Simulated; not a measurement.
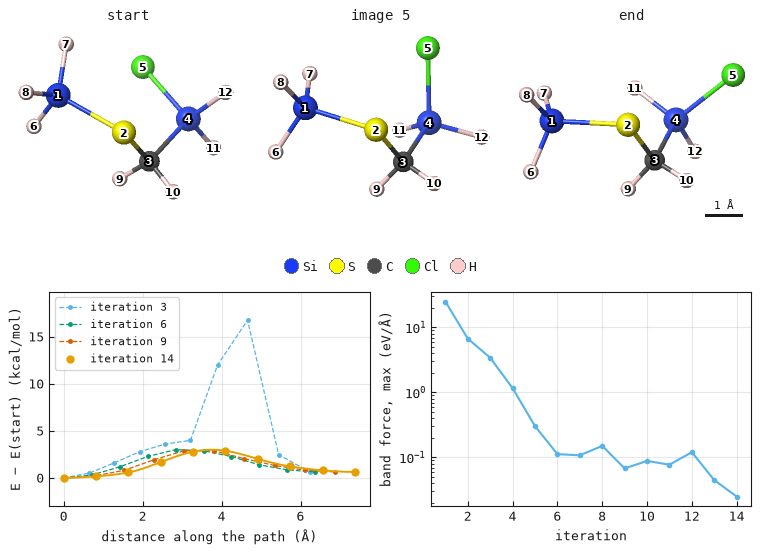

A nudged-elastic-band calculation for CH$_{7}$ClSSi$_{2}$. Images are numbered from 0 (start) to 9 (end). The plot follows the band through its iterations. The picture is a ball-and-stick view, seen at a tilt.

Computed with RKS PBE/def2-SVP. Run with 8 movable images; no climbing image; force threshold 0.03 eV/Å; iteration limit 60; starting path through a guess of the saddle point.

**Did the band converge, and can the barrier be trusted?**

The run is converged, with reservations. The band converged in 14 iterations. The largest component of the band force went from 25 to 0.025 eV/Å. No image climbed, so unless symmetry puts the highest image on the saddle point, the true maximum along this path can be higher. The first iteration put the highest image at 194.35 kcal/mol. The highest point, image 5, lies 2.89 kcal/mol above the start and 2.25 kcal/mol above the end; the end is at +0.64 kcal/mol relative to the start.

The run took 3.2 min on 2 threads of AMD EPYC 9R14 (Zen 4), on a shared host, peak memory 0.2 GiB.
